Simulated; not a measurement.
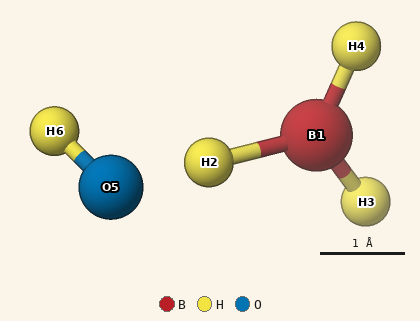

The input geometry (ball-and-stick view, seen at a tilt; atoms are numbered from 1 in the order of the input). Bond lengths as drawn: B–H 1.19 to 1.44 Å and H–O 1.01 Å.

## Geometry relaxation, with input and output: BH$_{4}$O

System: BH$_{4}$O, multiplicity 2.
Method: UKS PBE-D4/def2-SVP.

The input holds or restrains some coordinates. It belongs to a series of runs on one base structure; here: pulled along the bonds that form and break, towards end A. Figures and captions count atoms from 1; the log counts them from 0 in places.

Input file
```yaml
crystal:
  periodic: [false, false, false]
  atoms:
    - { symbol: B, position_ang: [0.0, 0.0, 0.0] }
    - { symbol: H, position_ang: [0.0, 0.0, 1.44] }
    - { symbol: H, position_ang: [1.0305, 0.0, -0.595] }
    - { symbol: H, position_ang: [-1.0305, 0.0, -0.595] }
    - { symbol: O, position_ang: [0.0, 0.0, 2.75] }
    - { symbol: H, position_ang: [-0.5144, -0.8011, 3.0871] }
magnetization:
  spin_polarized: true
  initial_magnetization: 1
basis:
  gaussian: { orbitals: def2-SVP }
hamiltonian:
  xc: pbe
  dispersion: d4
relax:
  f_tol: 0.15
  max_steps: 25
  restrain:
    - { distance: [1, 4], at: 2.21, k: 30.0 }
    - { distance: [0, 1], at: 1.19, k: 30.0 }
```

Run as:
```bash
dft run input.yaml --threads 1 --pin off --max-ram 2048MiB --backend cpu --events-out ev --progress --plain --runs-dir out
```

What the program printed
```
The last accepted step is kept in [file] (removed where the run ends without a failure and the disk answers)
Engine: dft, x86_64-unknown-linux-gnu
Functional definition: PBE
  parameter kappa = 0.804
  parameter beta = 0.06672455060314922
  exchange = pbe_x(kappa = kappa, mu = beta*pi^2/3)
  correlation = pbe_c(beta = beta)
529 factors; their error is unknown
mean field evaluation 1: about -2774.3732 eV, gradient 3.3e1 eV
mean field evaluation 2: about -2690.2486 eV, gradient 1.0e2 eV
mean field evaluation 4: about -2778.5065 eV, gradient 5.0e0 eV
mean field evaluation 8: about -2778.6532 eV, gradient 2.2e-1 eV
mean field evaluation 16: about -2778.6376 eV, gradient 2.1e-5 eV
mean field -2778.63756060 eV, -102.1130469238 hartree, gradient 2.1e-5 eV, S^2 0.753563; 1 other end points of the search recorded, 0 dependent functions left out
the calculation of the forces begins
reference -2778.63759058 eV, -102.1130480257 hartree; 9, 8 occupied and 39, 40 virtual orbitals, 529 factors
relax step   1: F+E_penalty+E_count = -2778.67556967 eV  Δ(F+E_penalty+E_count) = +0.000e0 eV  max|allowed force component| = 8.281e-1 eV/Å  E_restraint = 13.08750000 eV  max|allowed force component, restraints' pulls added| = 3.383e1 eV/Å  Δτ_max = 0.0000 Å  (40 SCF iters, accepted)
  distance H 1 - O 4 = 1.3100 Å
  distance B 0 - H 1 = 1.4400 Å
these checks for a lower state are left out or cut short: starts, cluster_reference, orbital_swaps, neighbouring_geometries, increment
529 factors; their error is unknown
mean field -2778.55629530 eV, -102.1100604791 hartree, gradient 2.7e-5 eV, S^2 0.752414; 0 other end points of the search recorded, 0 dependent functions left out
the calculation of the forces begins
reference -2778.55632499 eV, -102.1100615702 hartree; 9, 8 occupied and 39, 40 virtual orbitals, 529 factors
relax step   2: F+E_penalty+E_count = -2778.59137726 eV  Δ(F+E_penalty+E_count) = +8.419e-2 eV  max|allowed force component| = 3.785e-1 eV/Å  E_restraint = 4.05624005 eV  max|allowed force component, restraints' pulls added| = 1.707e1 eV/Å  Δτ_max = 0.1950 Å  (37 SCF iters, accepted)
  distance H 1 - O 4 = 1.6936 Å
  distance B 0 - H 1 = 1.2514 Å
these checks for a lower state are left out or cut short: starts, cluster_reference, orbital_swaps, neighbouring_geometries, increment
529 factors; their error is unknown
mean field evaluation 32: about -2778.3873 eV, gradient 2.8e-2 eV
mean field -2778.37181657 eV, -102.1032810110 hartree, gradient 6.8e-6 eV, S^2 0.751791; 0 other end points of the search recorded, 0 dependent functions left out
the calculation of the forces begins
reference -2778.37184554 eV, -102.1032820754 hartree; 9, 8 occupied and 39, 40 virtual orbitals, 529 factors
relax step   3: F+E_penalty+E_count = -2778.40532354 eV  Δ(F+E_penalty+E_count) = +1.861e-1 eV  max|allowed force component| = 2.410e0 eV/Å  E_restraint = 0.48824909 eV  max|allowed force component, restraints' pulls added| = 4.989e0 eV/Å  Δτ_max = 0.1963 Å  (51 SCF iters, accepted)
  distance H 1 - O 4 = 2.0366 Å
  distance B 0 - H 1 = 1.1403 Å
these checks for a lower state are left out or cut short: starts, cluster_reference, orbital_swaps, neighbouring_geometries, increment
529 factors; their error is unknown
mean field -2778.43657641 eV, -102.1056608911 hartree, gradient 2.6e-7 eV, S^2 0.751674; 0 other end points of the search recorded, 0 dependent functions left out
the calculation of the forces begins
reference -2778.43660579 eV, -102.1056619707 hartree; 9, 8 occupied and 39, 40 virtual orbitals, 529 factors
relax step   4: F+E_penalty+E_count = -2778.46767799 eV  Δ(F+E_penalty+E_count) = -6.235e-2 eV  max|allowed force component| = 5.967e-1 eV/Å  E_restraint = 0.00221259 eV  max|allowed force component, restraints' pulls added| = 2.204e-1 eV/Å  Δτ_max = 0.1950 Å  (75 SCF iters, accepted)
  distance H 1 - O 4 = 2.2096 Å
  distance B 0 - H 1 = 1.2021 Å
these checks for a lower state are left out or cut short: starts, cluster_reference, orbital_swaps, neighbouring_geometries, increment
529 factors; their error is unknown
mean field evaluation 64: about -2778.4340 eV, gradient 1.9e-5 eV
mean field -2778.43402249 eV, -102.1055670363 hartree, gradient 4.1e-8 eV, S^2 0.751686; 0 other end points of the search recorded, 0 dependent functions left out
the calculation of the forces begins
reference -2778.43405175 eV, -102.1055681115 hartree; 9, 8 occupied and 39, 40 virtual orbitals, 529 factors
relax step   5: F+E_penalty+E_count = -2778.46524575 eV  Δ(F+E_penalty+E_count) = +2.432e-3 eV  max|allowed force component| = 5.383e-1 eV/Å  E_restraint = 0.00352531 eV  max|allowed force component, restraints' pulls added| = 3.374e-1 eV/Å  Δτ_max = 0.0412 Å  (83 SCF iters, rejected (line search))
  distance H 1 - O 4 = 2.2047 Å
  distance B 0 - H 1 = 1.2044 Å
these checks for a lower state are left out or cut short: starts, cluster_reference, orbital_swaps, neighbouring_geometries, increment
529 factors; their error is unknown
mean field -2778.43936545 eV, -102.1057633866 hartree, gradient 1.4e-7 eV, S^2 0.751680; 0 other end points of the search recorded, 0 dependent functions left out
the calculation of the forces begins
reference -2778.43939482 eV, -102.1057644656 hartree; 9, 8 occupied and 39, 40 virtual orbitals, 529 factors
relax step   6: F+E_penalty+E_count = -2778.47052078 eV  Δ(F+E_penalty+E_count) = -2.843e-3 eV  max|allowed force component| = 5.688e-1 eV/Å  E_restraint = 0.00290344 eV  max|allowed force component, restraints' pulls added| = 2.791e-2 eV/Å  Δτ_max = 0.0206 Å  (74 SCF iters, accepted)
  distance H 1 - O 4 = 2.2049 Å
  distance B 0 - H 1 = 1.2030 Å
529 factors; their error is unknown
mean field evaluation 96: about -2778.4394 eV, gradient 3.7e-2 eV
```

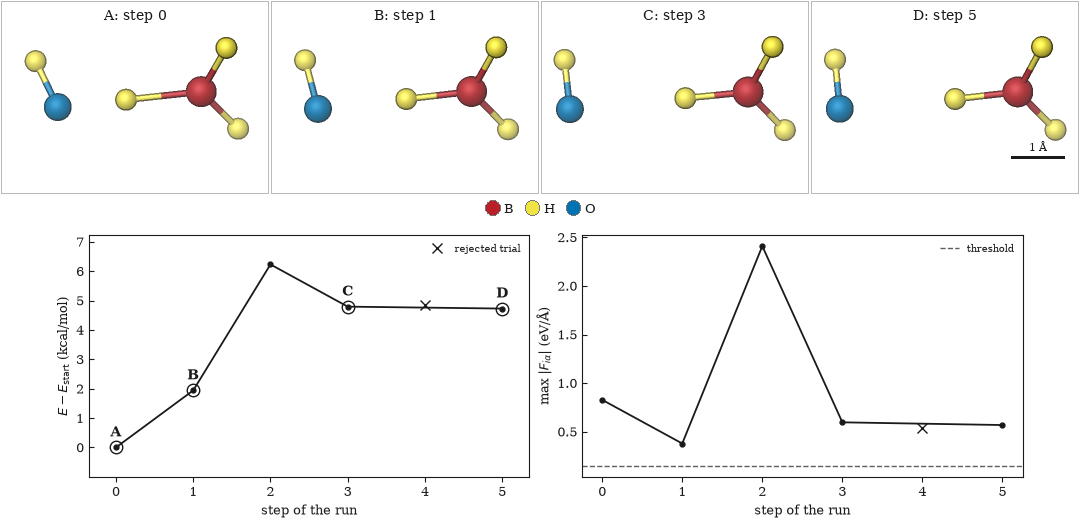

Frames of the restrained relaxation (ball-and-stick view, seen at a tilt) above the curves, on which the letters mark them (the first geometry is step 0 here and step 1 in the log).

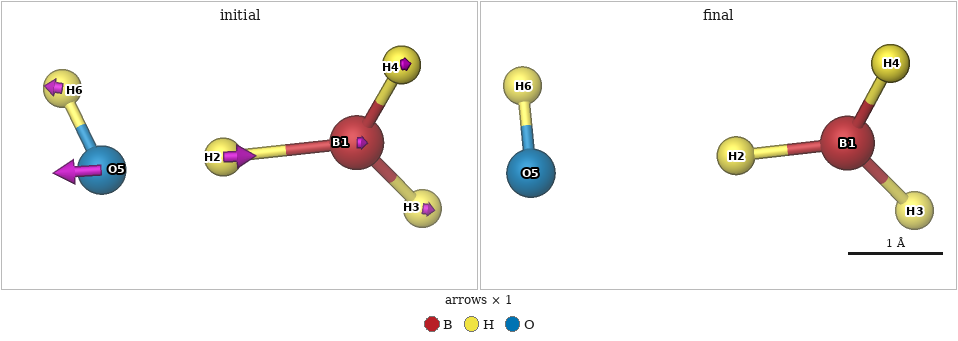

Before (left) and after (right) the restrained relaxation, at one scale (ball-and-stick view, seen at a tilt). The pink arrows give the displacements, at true length. After 5 geometry steps the energy has risen by 4.73 kcal/mol. The largest force component goes from 0.83 to 0.57 eV/Å. The line search rejected the trial step at point 4 (counted from 0) and went back. O5 moves most after the best rigid fit: 0.53 Å. By element the largest moves are O 0.53 Å, H 0.36 Å, B 0.13 Å. Among the contacts that change: B1–H2 1.440 → 1.203 Å, B1–H3 1.190 → 1.213 Å, O5–H6 1.010 → 0.989 Å. (Atoms are counted from 1 in the order of the input.)

```
mean field -2778.43936545 eV, -102.1057633866 hartree, gradient 1.4e-7 eV, S^2 0.751680; 4 other end points of the search recorded, 0 dependent functions left out
the calculation of the forces begins
reference -2778.43939482 eV, -102.1057644656 hartree; 9, 8 occupied and 39, 40 virtual orbitals, 529 factors
Total energy: -2778.47055014 eV, -102.1069094028 hartree
Atom 0 at     0.011570     0.011420    -0.123930 Å, force    -0.010371    -0.003574    -0.378945 eV/Å
Atom 1 at     0.037347    -0.004703     1.078636 Å, force     0.014833    -0.004167     0.568759 eV/Å
Atom 2 at     1.060306     0.015318    -0.734260 Å, force    -0.007068     0.004258    -0.012504 eV/Å
Atom 3 at    -1.055562     0.019124    -0.702420 Å, force     0.004816     0.002431    -0.001462 eV/Å
Atom 4 at    -0.030009     0.003188     3.282509 Å, force    -0.003707    -0.005250    -0.173051 eV/Å
Atom 5 at    -0.538051    -0.845447     3.286564 Å, force     0.001496     0.006301    -0.002797 eV/Å
Dipole moment:    -0.164040    -0.281335    -0.083553 e Å
```

Trajectory as extended XYZ (Å, eV, eV/Å), 6 frames, from step=1 to step=6
```
6
Properties=species:S:1:pos:R:3:forces:R:3 step=1 energy=-2778.67557
B     0.0000    0.0000    0.0000   -0.0665  -0.0558   0.6108
H     0.0000    0.0000    1.4400   -0.0940  -0.1535   0.6704
H     1.0305    0.0000   -0.5950    0.6739   0.0043   0.0008
H    -1.0305    0.0000   -0.5950   -0.6721  -0.0188  -0.0296
O     0.0000    0.0000    2.7500   -0.3073  -0.5483  -0.4243
H    -0.5144   -0.8011    3.0871    0.4661   0.7721  -0.8281
6
Properties=species:S:1:pos:R:3:forces:R:3 step=2 energy=-2778.59138
B    -0.0011   -0.0016   -0.0062   -0.0094  -0.0071   0.2559
H     0.0040    0.0061    1.2452    0.0219  -0.0026   0.2610
H     1.0441    0.0001   -0.5923    0.3553  -0.0034  -0.0728
H    -1.0449   -0.0007   -0.5935   -0.3785  -0.0101  -0.0972
O     0.0088    0.0114    2.9388   -0.2057  -0.3249  -0.1900
H    -0.5253   -0.8164    3.0952    0.2165   0.3480  -0.1570
6
Properties=species:S:1:pos:R:3:forces:R:3 step=3 energy=-2778.40532
B    -0.0008    0.0001   -0.0418   -0.0047   0.0099  -1.6061
H     0.0030    0.0034    1.0985    0.0301   0.0125   2.4098
H     1.0533    0.0002   -0.6027    0.3356  -0.0050  -0.3117
H    -1.0538   -0.0003   -0.6047   -0.3477  -0.0061  -0.3177
O     0.0125    0.0176    3.1350   -0.2650  -0.4037  -0.2136
H    -0.5286   -0.8221    3.1028    0.2517   0.3925   0.0393
6
Properties=species:S:1:pos:R:3:forces:R:3 step=4 energy=-2778.46768
B     0.0084    0.0197   -0.1298   -0.0098  -0.1074  -0.3592
H     0.0178   -0.0046    1.0721    0.0122   0.0275   0.5967
H     1.0696    0.0133   -0.7197   -0.0431   0.0394  -0.0343
H    -1.0569    0.0162   -0.7135    0.0435   0.0383  -0.0269
O    -0.0163   -0.0036    3.2814    0.0394   0.0676  -0.1720
H    -0.5370   -0.8421    3.2966   -0.0423  -0.0655  -0.0043
6
Properties=species:S:1:pos:R:3:forces:R:3 step=5 energy=-2778.46525 accepted=F
B     0.0079   -0.0149   -0.1188   -0.0019   0.3309  -0.3576
H     0.0234    0.0033    1.0854    0.0116  -0.1012   0.5383
H     1.0620    0.0221   -0.7201   -0.0190  -0.1118  -0.0065
H    -1.0551    0.0239   -0.7047    0.0141  -0.1140   0.0004
O    -0.0163    0.0034    3.2897   -0.0373  -0.0602  -0.1857
H    -0.5363   -0.8388    3.2556    0.0325   0.0563   0.0110
6
Properties=species:S:1:pos:R:3:forces:R:3 step=6 energy=-2778.47052
B     0.0116    0.0114   -0.1239   -0.0104  -0.0036  -0.3789
H     0.0373   -0.0047    1.0786    0.0148  -0.0042   0.5688
H     1.0603    0.0153   -0.7343   -0.0071   0.0043  -0.0125
H    -1.0556    0.0191   -0.7024    0.0048   0.0024  -0.0015
O    -0.0300    0.0032    3.2825   -0.0037  -0.0053  -0.1731
H    -0.5381   -0.8454    3.2866    0.0015   0.0063  -0.0028
```

Results in brief

- outcome: converged under the restraints of the input
- total energy: −2778.4706 eV
- mean-field energy: −2778.4394 eV
- ⟨S²⟩: 0.752
- largest force (length of the vector) at the end, held atoms and coordinates included: 0.569 eV/Å
- hardware: 1 thread of Intel Xeon @ 2.50GHz (Skylake/Cascade Lake), 32 GiB of memory available, shared host
- wall time: 16 s
- peak memory: 0.13 GiB
